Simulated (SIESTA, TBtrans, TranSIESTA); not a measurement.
# Transport through 7 atomic layers of AlP(001), P-terminated, between Al(100) leads (relaxed at zero bias, lead layers held), part 3 of 4

A study of how the conductance of 7 atomic layers of AlP(001), P-terminated, between Al(100) leads (relaxed at zero bias, lead layers held) changes with the level of theory. The current runs along the third cell vector; the first and last atoms are layers of the leads.

SIESTA 5.4.2, TranSIESTA 5.4.2 and TBtrans 5.4.2; PBE, numerical atomic orbitals (DZP), PseudoDojo norm-conserving files converted to PSML; other levels are named step by step (the session's first sound run).

So far, conductance (G₀): step 5 (transmission at zero bias) 0.0722. Also open channels of the lead: step 5 3.17.

## 7. Transmission at zero bias, case periodic cell

This step: PBE, numerical atomic orbitals (DZP), PseudoDojo norm-conserving files converted to PSML; Hamiltonian of the periodic cell between leads' self-energies (TBtrans 5.4.2).

File TBT.fdf:

```
TS.Voltage 0 eV
TBT.HS DEV.TSHS
%block TBT.k
  12 0 0 0.0
  0 12 0 0.0
  0 0 1 0.0
%endblock TBT.k
%block TBT.Contour.line
  from -0.62 eV to 0.62 eV
  delta 0.04 eV
  method mid-rule
%endblock TBT.Contour.line
TBT.T.Bulk true
TBT.DOS.Gf true
TBT.T.Eig 0
TBT.Elecs.Eta 0.0001 eV
%include DEV.fdf
```

Command:

```
$ OMP_NUM_THREADS=1 mpirun -n 4 tbtrans TBT.fdf > periodic.tbt0.out
```

The log of the run:

```text
[set-up: chosen lines alone; mixer, timer, moment and ruler lines and repeats of a warning are left out throughout]
                           *  WELCOME TO TBtrans  *
reinit: Reading from file TBT.fdf
reinit: System Label: DEV
tbt: Number of transport k-points = 74
tbt: Electronic temperature (reference)             =  300.0000 K
tbt: No applied bias
tbt:           >> Electrodes <<
tbt: >> Left
tbt:   Chemical shift                               =    0.000000 eV
tbt:   Electronic temperature                       =  300.000000 K
[...]
tbt:   Electronic temperature                       =  300.000000 K
tbt:   Electrode self-energy imaginary Eta          =  0.1000E-03 eV
ts:              >> TBtrans contour <<
 Left principal cell is perfect!
 Right principal cell is perfect!
Region (17): [A]-device
  [ 9 -- 25 ]
  [ 1 -- 8 ]
  [ 9 -- 14 ]
  [ 26 -- 33 ]
  [ 19 -- 25 ]
Region (3): [TRI] device region
tbt: [memory] sum of electrode and sparse: 23.436 MB
tbt: Estimated file size of DEV.TBT.nc: 3.788 MB
[...]
Currents (ensure entire Fermi function window):
Left -> Right, V [V] / I [A]:  0.00000     V /  0.00000     A
Left -> Right, V [V] / P [W]:  0.00000     V /  0.00000     W
```

Wall time 71 s (4 MPI ranks of Arm Neoverse V2, shared host); peak memory 0.26 GiB.

One spin. The transmission by energy, zero at the Fermi level:

| energy (eV) | transmission |
| --- | --- |
| -0.600 | 0.0400 |
| -0.520 | 0.0415 |
| -0.440 | 0.0479 |
| -0.400 | 0.0450 |
| -0.320 | 0.0522 |
| -0.240 | 0.0823 |
| -0.160 | 0.0715 |
| -0.120 | 0.0772 |
| -0.040 | 0.0692 |
| 0.000 | 0.0693 |
| 0.040 | 0.0718 |
| 0.120 | 0.0853 |
| 0.160 | 0.0957 |
| 0.240 | 0.109 |
| 0.320 | 0.151 |
| 0.400 | 0.168 |
| 0.440 | 0.192 |
| 0.520 | 0.250 |
| 0.600 | 0.272 |

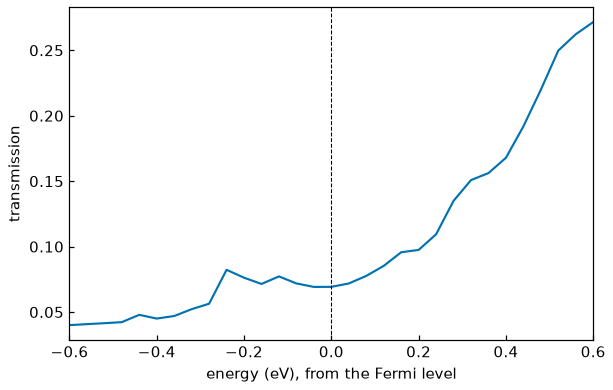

Transmission against energy.

The conductance is 0.0712 G0, 1.4 % under that of the case PBE, DZP. Per area that is a resistance of 0.0296 Ω µm².

## 8. The junction at zero bias, case basis SZP, periodic cell

This step: PBE, numerical atomic orbitals (SZP), PseudoDojo norm-conserving files converted to PSML; periodic run of the junction (SIESTA 5.4.2).

Changed here: basis SZP, periodic cell. A smaller basis is cheaper as a rule and a larger one more complete; the conductance shows what that is worth. The electrode was run again at this level first.

File DEV.fdf:

```
SystemLabel DEV
NumberOfAtoms 33
NumberOfSpecies 2
%block ChemicalSpeciesLabel
  1 13 Al
  2 15 P
%endblock ChemicalSpeciesLabel
LatticeConstant 1.0 Ang
%block LatticeVectors
  4.040000 0.000000 0.000000
  0.000000 4.040000 0.000000
  0.000000 0.000000 34.671035
%endblock LatticeVectors
AtomicCoordinatesFormat Ang
%block AtomicCoordinatesAndAtomicSpecies
  0.000000 0.000000 1.010000 1
  2.020000 2.020000 1.010000 1
  2.020000 0.000000 3.030000 1
  0.000000 2.020000 3.030000 1
  0.000000 0.000000 5.050000 1
  2.020000 2.020000 5.050000 1
  2.020000 0.000000 7.070000 1
  0.000000 2.020000 7.070000 1
  -0.000000 0.000000 8.904212 1
  2.020000 2.020000 9.023404 1
  2.020000 0.000000 10.791429 1
  0.000000 2.020000 10.919798 1
  -0.000000 -0.000000 12.450512 2
  2.020000 -0.000000 13.778371 1
  2.020000 2.020000 15.048210 2
  0.000000 2.020000 16.326352 1
  0.000000 0.000000 17.607009 2
  2.020000 0.000000 18.882782 1
  2.020000 2.020000 20.221325 2
  2.020000 0.000000 21.886846 1
  -0.000000 2.020000 21.753527 1
  0.000000 0.000000 23.672955 1
  2.020000 2.020000 23.805596 1
  2.020000 -0.000000 25.671934 1
  0.000000 2.020000 25.685631 1
  0.000000 0.000000 27.601035 1
  2.020000 2.020000 27.601035 1
  2.020000 0.000000 29.621035 1
  0.000000 2.020000 29.621035 1
  0.000000 0.000000 31.641035 1
  2.020000 2.020000 31.641035 1
  2.020000 0.000000 33.661035 1
  0.000000 2.020000 33.661035 1
%endblock AtomicCoordinatesAndAtomicSpecies
XC.Functional GGA
XC.Authors PBE
PAO.BasisSize SZP
PAO.EnergyShift 0.01 Ry
PAO.SplitNorm 0.15
Mesh.Cutoff 250 Ry
ElectronicTemperature 300 K
Spin non-polarized
MaxSCFIterations 200
SCF.MustConverge true
SCF.DM.Tolerance 0.0001
SCF.H.Tolerance 0.001 eV
SCF.Mixer.Method Pulay
SCF.Mixer.Weight 0.05
SCF.Mixer.History 10
WriteMullikenPop 1
%block kgrid.MonkhorstPack
  6 0 0 0.0
  0 6 0 0.0
  0 0 2 0.0
%endblock kgrid.MonkhorstPack
%block TS.Elecs
  Left
  Right
%endblock TS.Elecs
%block TS.Elec.Left
  HS ELEC.TSHS
  DM-init bulk
  chemical-potential Left
  semi-inf-direction -A3
  electrode-position 1
  bulk true
  Eta 0.0001 eV
  Out-of-core true
  tbt.Out-of-core false
%endblock TS.Elec.Left
%block TS.Elec.Right
  HS ELEC.TSHS
  DM-init bulk
  chemical-potential Right
  semi-inf-direction +A3
  electrode-position end -1
  bulk true
  Eta 0.0001 eV
  Out-of-core true
  tbt.Out-of-core false
%endblock TS.Elec.Right
%block TS.ChemPots
  Left
  Right
%endblock TS.ChemPots
%block TS.ChemPot.Left
  mu V/2
  contour.eq
    begin
      C-Left
      T-Left
    end
%endblock TS.ChemPot.Left
%block TS.Contour.C-Left
  part circle
  from -30.0 eV + V/2 to -10 kT + V/2
  points 25
  method g-legendre
%endblock TS.Contour.C-Left
%block TS.Contour.T-Left
  part tail
  from prev to inf
  points 10
  method g-fermi
%endblock TS.Contour.T-Left
%block TS.ChemPot.Right
  mu -V/2
  contour.eq
    begin
      C-Right
      T-Right
    end
%endblock TS.ChemPot.Right
%block TS.Contour.C-Right
  part circle
  from -30.0 eV - V/2 to -10 kT - V/2
  points 25
  method g-legendre
%endblock TS.Contour.C-Right
%block TS.Contour.T-Right
  part tail
  from prev to inf
  points 10
  method g-fermi
%endblock TS.Contour.T-Right
TS.Elecs.Neglect.Principal true
TS.Contours.Eq.Pole 2.5 eV
%block TS.Contours.nEq
  neq
%endblock TS.Contours.nEq
%block TS.Contour.nEq.neq
  part line
  from -|V|/2 - 5 kT to |V|/2 + 5 kT
  delta 0.02 eV
  method mid-rule
%endblock TS.Contour.nEq.neq
Diag.ParallelOverK true
SaveElectrostaticPotential true
DM.UseSaveDM true
SolutionMethod diagon
TS.HS.Save true
```

Command:

```
$ OMP_NUM_THREADS=1 mpirun -n 4 siesta DEV.fdf > szp.scf0.out
```

The log of the run:

```text
[...]
initatomlists: Number of atoms, orbitals, and projectors:     33   297   594
siesta: k-grid: Number of k-points = 46
Attempting to read DM from file... Failed...
InitMesh: MESH = 40 x 40 x 360 = 576000
[...]
iscf     Eharris(eV)        E_KS(eV)     FreeEng(eV)     dDmax    Ef(eV) dHmax(eV)
[...]
scf:   17    -2572.459733    -2572.459731    -2572.484431  0.000153 -4.410923  0.004903
   scf:   18    -2572.459734    -2572.459733    -2572.484437  0.000225 -4.411148  0.001351
   scf:   19    -2572.459734    -2572.459734    -2572.484438  0.000054 -4.411181  0.001432
   scf:   20    -2572.459732    -2572.459733    -2572.484440  0.000076 -4.411320  0.000676
[...]
SCF Convergence by DM+H criterion
max |DM_out - DM_in|         :     0.0000763307
max |H_out - H_in|      (eV) :     0.0006756653
SCF cycle converged after 20 iterations
siesta:         Total =   -2572.459733
siesta:         Fermi =      -4.411320
Job completed
```

Run time: 84 s. Hardware: 4 MPI ranks; peak memory 1.4 GiB.

Counted from each run's Fermi level, the end layer's on-site energies lie 0.071 eV from those of the bulk electrode, a step that scatters a little. The largest force on an atom between the electrode layers is 0.53 eV/Å.

## 9. Transmission at zero bias, case basis SZP, periodic cell

This step: PBE, numerical atomic orbitals (SZP), PseudoDojo norm-conserving files converted to PSML; Hamiltonian of the periodic cell between leads' self-energies (TBtrans 5.4.2).

TBT.fdf is that of step 7.

Command:

```
$ OMP_NUM_THREADS=1 mpirun -n 4 tbtrans TBT.fdf > szp.tbt0.out
```

The log of the run:

```text
[set-up: chosen lines alone; mixer, timer, moment and ruler lines and repeats of a warning are left out throughout]
                           *  WELCOME TO TBtrans  *
reinit: Reading from file TBT.fdf
reinit: System Label: DEV
tbt: Number of transport k-points = 74
tbt: Electronic temperature (reference)             =  300.0000 K
tbt: No applied bias
tbt:           >> Electrodes <<
tbt: >> Left
tbt:   Chemical shift                               =    0.000000 eV
tbt:   Electronic temperature                       =  300.000000 K
[...]
tbt:   Electronic temperature                       =  300.000000 K
tbt:   Electrode self-energy imaginary Eta          =  0.1000E-03 eV
ts:              >> TBtrans contour <<
 Left principal cell is perfect!
 Right principal cell is perfect!
Region (17): [A]-device
  [ 9 -- 25 ]
  [ 1 -- 8 ]
  [ 9 -- 14 ]
  [ 26 -- 33 ]
  [ 19 -- 25 ]
Region (3): [TRI] device region
tbt: [memory] sum of electrode and sparse: 13.999 MB
tbt: Estimated file size of DEV.TBT.nc: 2.632 MB
[...]
Currents (ensure entire Fermi function window):
Left -> Right, V [V] / I [A]:  0.00000     V /  0.00000     A
Left -> Right, V [V] / P [W]:  0.00000     V /  0.00000     W
```

Wall time 30 s (4 MPI ranks); peak memory 0.26 GiB.

One spin. The transmission by energy, zero at the Fermi level:

| energy (eV) | transmission |
| --- | --- |
| -0.600 | 0.0354 |
| -0.520 | 0.0369 |
| -0.400 | 0.0433 |
| -0.320 | 0.0422 |
| -0.240 | 0.0571 |
| -0.120 | 0.0643 |
| -0.040 | 0.0617 |
| 0.000 | 0.0605 |
| 0.040 | 0.0618 |
| 0.120 | 0.0710 |
| 0.240 | 0.0877 |
| 0.320 | 0.127 |
| 0.400 | 0.142 |
| 0.520 | 0.215 |
| 0.600 | 0.243 |

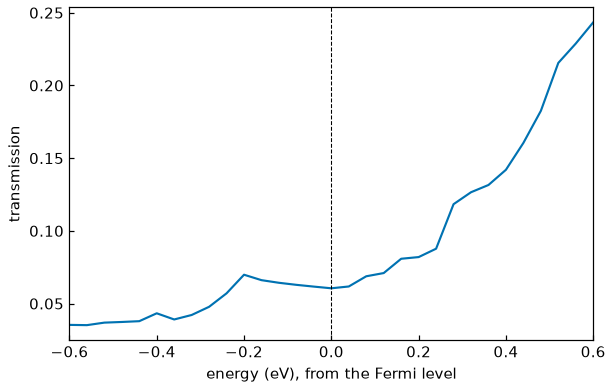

Transmission, plotted against energy.

The conductance is 0.0622 G0, 14 % under that of the case PBE, DZP. Per area that is a resistance of 0.0339 Ω µm².

## 10. The junction at zero bias, case functional LDA, periodic cell

This step: LDA, numerical atomic orbitals (DZP), PseudoDojo norm-conserving files converted to PSML; periodic run of the junction (SIESTA 5.4.2).

Changed here: functional LDA, periodic cell. The functional moves the levels of the channel against the Fermi level. The electrode was run again at this level first.

Changes to DEV.fdf since step 8:

```diff
@@ -49,5 +49,5 @@
 %endblock AtomicCoordinatesAndAtomicSpecies
-XC.Functional GGA
-XC.Authors PBE
-PAO.BasisSize SZP
+XC.Functional LDA
+XC.Authors PW92
+PAO.BasisSize DZP
 PAO.EnergyShift 0.01 Ry
```

Command:

```
$ OMP_NUM_THREADS=1 mpirun -n 4 siesta DEV.fdf > lda.scf0.out
```

The log of the run:

```text
[...]
initatomlists: Number of atoms, orbitals, and projectors:     33   429   594
siesta: k-grid: Number of k-points = 46
Attempting to read DM from file... Failed...
InitMesh: MESH = 40 x 40 x 360 = 576000
[...]
iscf     Eharris(eV)        E_KS(eV)     FreeEng(eV)     dDmax    Ef(eV) dHmax(eV)
[...]
scf:   17    -2620.975070    -2620.975050    -2621.000847  0.000376 -4.607226  0.004004
   scf:   18    -2620.975079    -2620.975066    -2621.000868  0.000478 -4.607620  0.002347
   scf:   19    -2620.975076    -2620.975071    -2621.000876  0.000338 -4.607939  0.000982
   scf:   20    -2620.975072    -2620.975072    -2621.000877  0.000023 -4.607957  0.000605
[...]
SCF Convergence by DM+H criterion
max |DM_out - DM_in|         :     0.0000234180
max |H_out - H_in|      (eV) :     0.0006054779
SCF cycle converged after 20 iterations
siesta:         Total =   -2620.975072
siesta:         Fermi =      -4.607957
Job completed
```

Run time: 2.5 min. Hardware: 4 MPI ranks; peak memory 1.7 GiB.

Counted from each run's Fermi level, the end layer's on-site energies lie 0.078 eV from those of the bulk electrode, a step that scatters a little.

## 11. Transmission at zero bias, case functional LDA, periodic cell

This step: LDA, numerical atomic orbitals (DZP), PseudoDojo norm-conserving files converted to PSML; Hamiltonian of the periodic cell between leads' self-energies (TBtrans 5.4.2).

TBT.fdf is that of step 9.

Command:

```
$ OMP_NUM_THREADS=1 mpirun -n 4 tbtrans TBT.fdf > lda.tbt0.out
```

The log of the run:

```text
[set-up: chosen lines alone; mixer, timer, moment and ruler lines and repeats of a warning are left out throughout]
                           *  WELCOME TO TBtrans  *
reinit: Reading from file TBT.fdf
reinit: System Label: DEV
tbt: Number of transport k-points = 74
tbt: Electronic temperature (reference)             =  300.0000 K
tbt: No applied bias
tbt:           >> Electrodes <<
tbt: >> Left
tbt:   Chemical shift                               =    0.000000 eV
tbt:   Electronic temperature                       =  300.000000 K
[...]
tbt:   Electronic temperature                       =  300.000000 K
tbt:   Electrode self-energy imaginary Eta          =  0.1000E-03 eV
ts:              >> TBtrans contour <<
 Left principal cell is perfect!
 Right principal cell is perfect!
Region (17): [A]-device
  [ 9 -- 25 ]
  [ 1 -- 8 ]
  [ 9 -- 14 ]
  [ 26 -- 33 ]
  [ 19 -- 25 ]
Region (3): [TRI] device region
tbt: [memory] sum of electrode and sparse: 23.386 MB
tbt: Estimated file size of DEV.TBT.nc: 3.788 MB
[...]
Currents (ensure entire Fermi function window):
Left -> Right, V [V] / I [A]:  0.00000     V /  0.00000     A
Left -> Right, V [V] / P [W]:  0.00000     V /  0.00000     W
```

The job ended after 83 s (4 MPI ranks; peak memory 0.27 GiB).

One spin. Table of transmission by energy, zero at the Fermi level:

| energy (eV) | transmission |
| --- | --- |
| -0.600 | 0.0454 |
| -0.520 | 0.0474 |
| -0.440 | 0.0502 |
| -0.400 | 0.0509 |
| -0.320 | 0.0576 |
| -0.240 | 0.0918 |
| -0.160 | 0.0848 |
| -0.120 | 0.0818 |
| -0.040 | 0.0817 |
| 0.000 | 0.0791 |
| 0.040 | 0.0808 |
| 0.120 | 0.0974 |
| 0.160 | 0.103 |
| 0.240 | 0.119 |
| 0.320 | 0.168 |
| 0.400 | 0.190 |
| 0.440 | 0.232 |
| 0.520 | 0.274 |
| 0.600 | 0.305 |

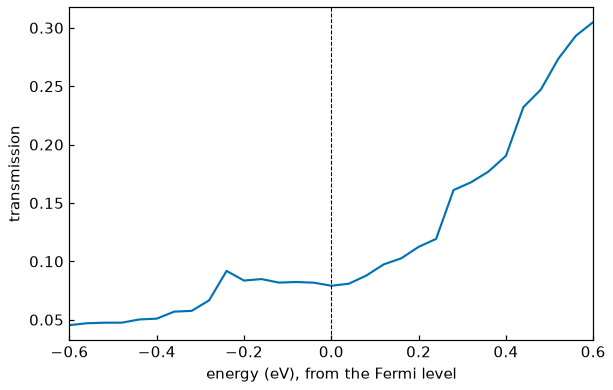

Transmission, plotted against energy.

The conductance is 0.0815 G0, 13 % over that of the case PBE, DZP. Per area that is a resistance of 0.0259 Ω µm².

## 12. Self-consistent junction, 0 V (run 2)

This step: PBE, numerical atomic orbitals (DZP), PseudoDojo norm-conserving files converted to PSML; periodic run of the junction (SIESTA 5.4.2).

 The transverse mesh named in this case acts in the transmission step alone.

Changes to DEV.fdf since step 10:

```diff
@@ -49,4 +49,4 @@
 %endblock AtomicCoordinatesAndAtomicSpecies
-XC.Functional LDA
-XC.Authors PW92
+XC.Functional GGA
+XC.Authors PBE
 PAO.BasisSize DZP
```

Command:

```
$ OMP_NUM_THREADS=1 mpirun -n 4 siesta DEV.fdf > dense.scf0.out
```

The log of the run:

```text
[...]
initatomlists: Number of atoms, orbitals, and projectors:     33   429   594
siesta: k-grid: Number of k-points = 46
Attempting to read DM from file... Failed...
InitMesh: MESH = 40 x 40 x 360 = 576000
[...]
iscf     Eharris(eV)        E_KS(eV)     FreeEng(eV)     dDmax    Ef(eV) dHmax(eV)
[...]
scf:   17    -2581.933556    -2581.933532    -2581.958229  0.000434 -4.402152  0.003894
   scf:   18    -2581.933561    -2581.933547    -2581.958252  0.000523 -4.402461  0.001759
   scf:   19    -2581.933553    -2581.933551    -2581.958261  0.000336 -4.402695  0.000650
   scf:   20    -2581.933551    -2581.933551    -2581.958261  0.000056 -4.402727  0.000755
[...]
SCF Convergence by DM+H criterion
max |DM_out - DM_in|         :     0.0000557684
max |H_out - H_in|      (eV) :     0.0007546787
SCF cycle converged after 20 iterations
siesta:         Total =   -2581.933551
siesta:         Fermi =      -4.402727
Job completed
```

The job ended after 2.6 min (4 MPI ranks; peak memory 1.7 GiB).

Counted from each run's Fermi level, the end layer's on-site energies lie 0.072 eV from those of the bulk electrode, a step that scatters a little.

(Continued in part 4 of 4.)

[Logs are printed without paths, hosts, clocks, repeated set-up lines and the standing remarks that a program may print on its own settings, such as how far it seeks lower states.]

[Hosts, paths, dates, database ids (printed as entryN), source tags and the programs' standing remarks are cut or masked in the printed files.]

[The hand estimate by Mott's formula is printed only where it lies within 25 % of the full integral.]
